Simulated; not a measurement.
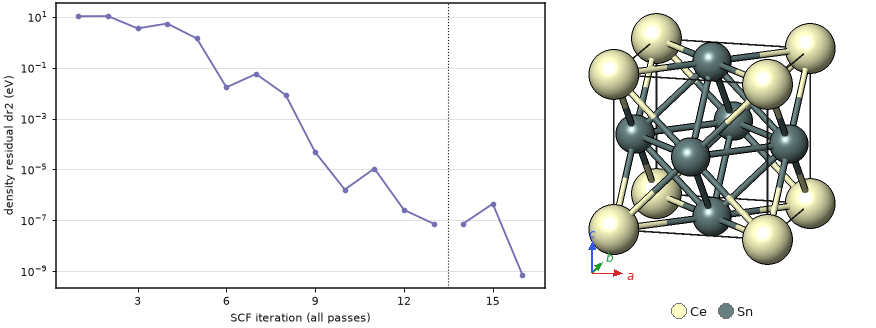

Beside the plot: the structure in its conventional cell.

The plot shows the SCF iterations of a calculation: density residual dr2. The dotted line parts a first SCF on fewer bands from the closing SCF on all bands, which starts from the first one's density.

System: CeSn₃ (Pm-3m, 4 atoms in the cell).
Method: DFT PBE+U, scalar-relativistic, plane waves, PAW; cutoff 420 eV, 6×6×6 k-mesh, Gaussian smearing of 0.05 eV, no spin polarisation, U = 5 eV on Ce f.

Question: Did the calculation converge?

Answer: Converged, in 16 iterations in all. There are 2 passes, of 13 and 3 iterations. In pass 1, the residual falls unevenly and jumps up by a factor of two or more twice on the way down.

Question: What is the residual at the start and at the end?

Answer: It starts near 10 and ends near 7 × 10⁻¹⁰ eV.

Cost: the PBE+U single point behind this (4 atoms in its input) took 7.2 s of wall time on 4 threads of Arm Neoverse V1, with a peak memory of 0.51 GiB. The host was shared, so the time is rough. The program was a development build.
